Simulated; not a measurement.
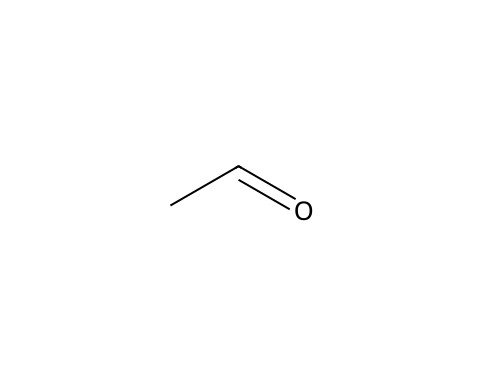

Structural formula above. Computed geometry: PBE0-D4/def2-TZVP optimisation. No frequency run is at hand to confirm it as a minimum.

What does the molecule look like in three dimensions?

It has 7 atoms: 2 carbon, 4 hydrogen and 1 oxygen (C₂H₄O). Its SMILES string is `CC=O`. It has no ring. Among its groups: aldehyde. This geometry has Cs symmetry. Coordination: 1 C tetrahedral; 1 C trigonal planar.

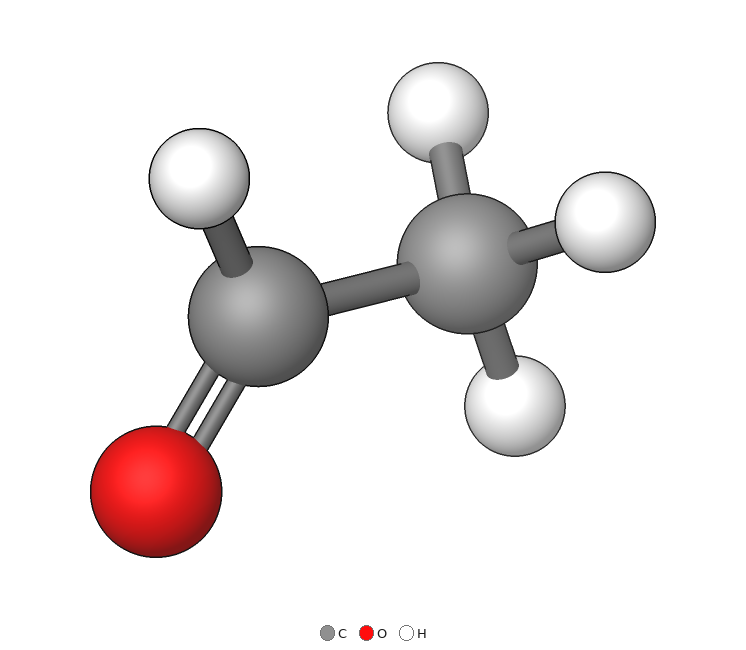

Cost: the PBE0-D4/def2-TZVP relaxation behind this (7 atoms in its input) took 24 s of wall time on 2 threads of Intel Xeon Platinum 8259CL. The host was shared, so the time is rough. The program was a development build.
